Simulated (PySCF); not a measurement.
## Excited-state calculation, with input and output: C3H12AlAs

- system: C3H12AlAs
- method: TDDFT OLYP/pcSseg-0, vertical, gas phase, core orbitals frozen in the response (PySCF 2.14.0)

The geometry comes from this level: GFN2-xTB. It belongs to a series of runs on one base structure; here: OLYP/pcSseg-0; 1 states; grid level 4; aux def2-qzvpp-jkfit.

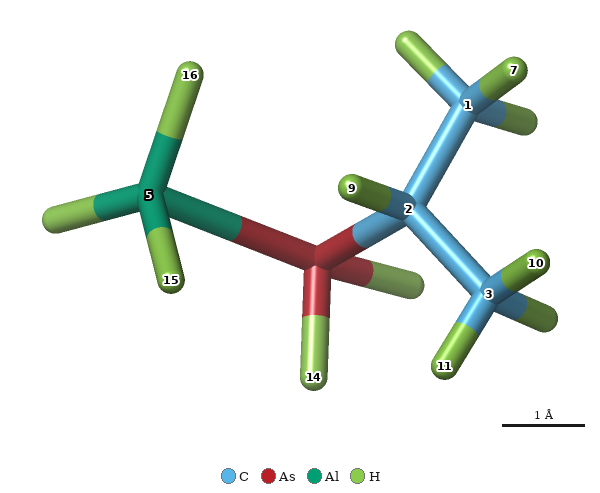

Fig. 1: The structure as given in the input (stick view, seen at a tilt; atoms are numbered from 1 in the order of the input). Sticks mark near contacts. Bond lengths as drawn: Al–As 2.58 Å, Al–H 1.56 to 1.58 Å, As–C 1.98 Å, As–H 1.49 to 1.51 Å, C–C 1.52 to 1.53 Å and C–H 1.09 to 1.10 Å.

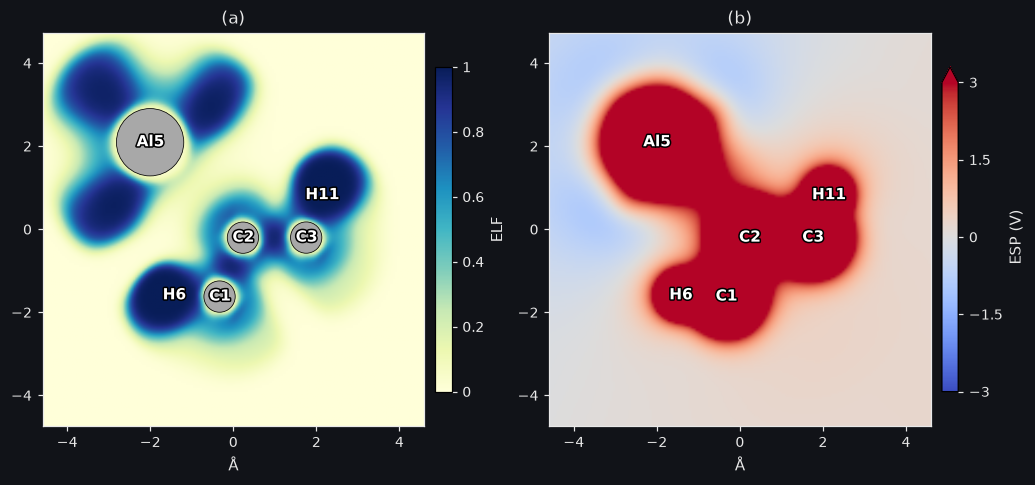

Fig. 2: (a) electron localisation function; (b) molecular electrostatic potential on the plane of atoms C2, C1 and H6. Grey discs, where drawn, cover atomic cores. Atoms in the plane: C, Al and H. C–C (1.52 Å): the ELF peaks at about 0.95 between the atoms, which marks a shared electron pair. C–H (1.09 Å): the ELF climbs to about 1 towards the hydrogen, as it does in any bond to H; a covalent bond by its length.

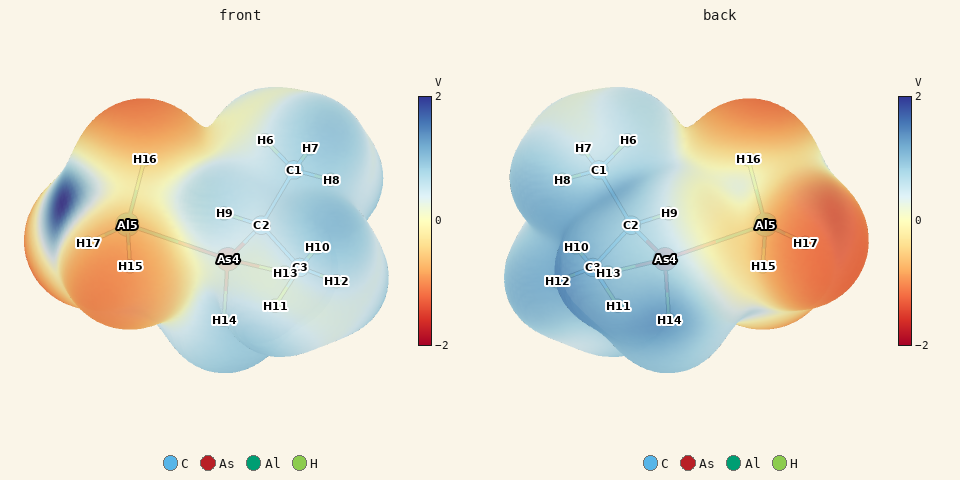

Fig. 3: The molecular electrostatic potential painted on the density surface at 0.002 e/bohr³, seen at a tilt and from behind; red is negative and blue positive.

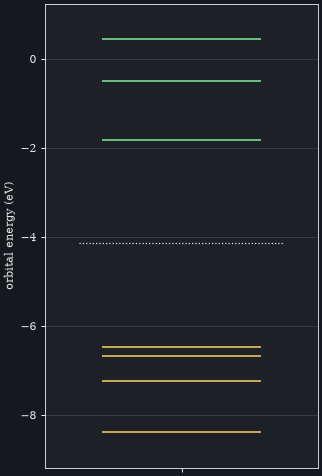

Fig. 4: Orbital energies near the frontier; the dotted line parts filled from empty levels, and levels within 0.02 eV of each other stand side by side. Highest filled −6.47 eV, lowest empty −1.82 eV, 4.65 eV apart.

These pictures come from the run below.

**The input**
```
{"job": {"kind": "uv", "xc": "OLYP", "basis": "pcSseg-0", "nstates": 1, "ntriplets": 5, "tda": false, "scf": {"aux": "def2-qzvpp-jkfit"}, "grid": 4}, "charge": 0, "multiplicity": 1}
C     -0.925530    -1.413311     0.692161
C     -0.509654    -0.031150     0.196727
C     -1.710365     0.792086    -0.251425
As     0.861690    -0.238579    -1.220987
Al     2.627214     0.574836     0.482093
H     -0.047691    -1.970693     1.028305
H     -1.623539    -1.336115     1.525448
H     -1.407952    -1.976754    -0.110106
H     -0.000825     0.493366     1.023010
H     -2.434254     0.892697     0.557284
H     -1.394779     1.791432    -0.555635
H     -2.206187     0.312113    -1.097497
H     -0.033907    -0.931417    -2.216390
H      0.617436     1.076851    -1.886073
H      1.947042     1.996609     0.568646
H      2.287746    -0.472852     1.602720
H      3.946557     0.452911    -0.348191
```

The first line tells a small driver script what to run in PySCF; the rest is the geometry in Å.

Launch command:
```bash
OMP_NUM_THREADS=1 python <driver script> task.json out
```

**Output**
```
final grid: 333200 points
cycle   1  E = -2597.2190046971  dE = -1.311e+00  |g| = 4.193e-01  |ddm| = 3.901e+00
cycle   2  E = -2597.1714396396  dE =  4.757e-02  |g| = 5.777e-01  |ddm| = 1.394e+00
cycle   3  E = -2597.2681702883  dE = -9.673e-02  |g| = 8.937e-02  |ddm| = 9.544e-01
cycle   4  E = -2597.2703521659  dE = -2.182e-03  |g| = 3.850e-02  |ddm| = 2.103e-01
cycle   5  E = -2597.2707252676  dE = -3.731e-04  |g| = 5.675e-03  |ddm| = 4.991e-02
cycle   6  E = -2597.2707358170  dE = -1.055e-05  |g| = 9.931e-04  |ddm| = 1.078e-02
cycle   7  E = -2597.2707361425  dE = -3.255e-07  |g| = 3.018e-04  |ddm| = 2.446e-03
cycle   8  E = -2597.2707361812  dE = -3.872e-08  |g| = 4.814e-05  |ddm| = 7.453e-04
cycle   9  E = -2597.2707361821  dE = -8.426e-10  |g| = 1.028e-05  |ddm| = 1.071e-04
converged SCF energy = -2597.2707361821

Static polarisability (au): isotropic 84.653, principal 77.376 81.655 94.928

Singlet excitations
state   eV       nm        f      main configurations
  1   4.7537    260.8   0.00086   H->L 0.93

Triplet excitations (Tamm-Dancoff, eV): 4.4843 4.7006 5.0791 5.8414 6.0780
```

**Results in brief**

| quantity | value |
| --- | --- |
| outcome | converged |
| total energy | −2597.270736 hartree |
| HOMO | −6.47 eV |
| LUMO | −1.82 eV |
| dipole moment | 4.26 D |
| mean polarisability | 84.65 a.u. |
| lowest singlet excitation | 4.75 eV |
| hardware | 1 CPU thread, shared host |
| wall time | 24 s |
| peak memory | 0.53 GiB |

**Notes**

Settings chosen away from the usual ones: OLYP/pcSseg-0; 1 states; grid level 4; aux def2-qzvpp-jkfit. Spin–orbit coupling is left out, which matters for the heavy atoms.

Hardware used: one thread of Arm Neoverse V1. The machine was shared with other jobs.
